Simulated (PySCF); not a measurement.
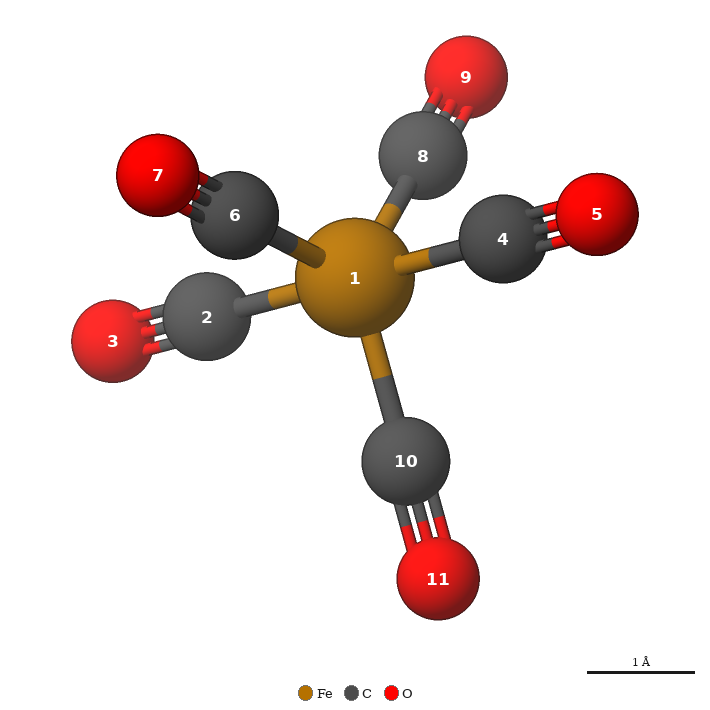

Orthographic view with a scale bar. Charge 0, singlet. The geometry was computed by an optimisation with PBE0-D3(BJ)/def2-SVP. No frequency run is at hand to confirm it as a minimum.

Write Cartesian coordinates in Å in the frame of the picture: x to the right, y up, z towards the viewer, origin at the mean of the atomic positions.

```xyz
11
C5FeO5
Fe   0.00   0.00   0.00
C   -1.39  -0.37  -1.08
O   -2.27  -0.60  -1.77
C    1.39   0.36   1.08
O    2.28   0.59   1.76
C   -1.13   0.58   1.25
O   -1.85   0.96   2.06
C    0.64   1.14  -1.22
O    1.05   1.88  -1.99
C    0.48  -1.73  -0.04
O    0.78  -2.83  -0.05
```

Time and hardware: the PBE0-D3(BJ)/def2-SVP geometry optimisation behind this (11 atoms in its input) took 94 s (wall time) on one thread (processor not recorded).
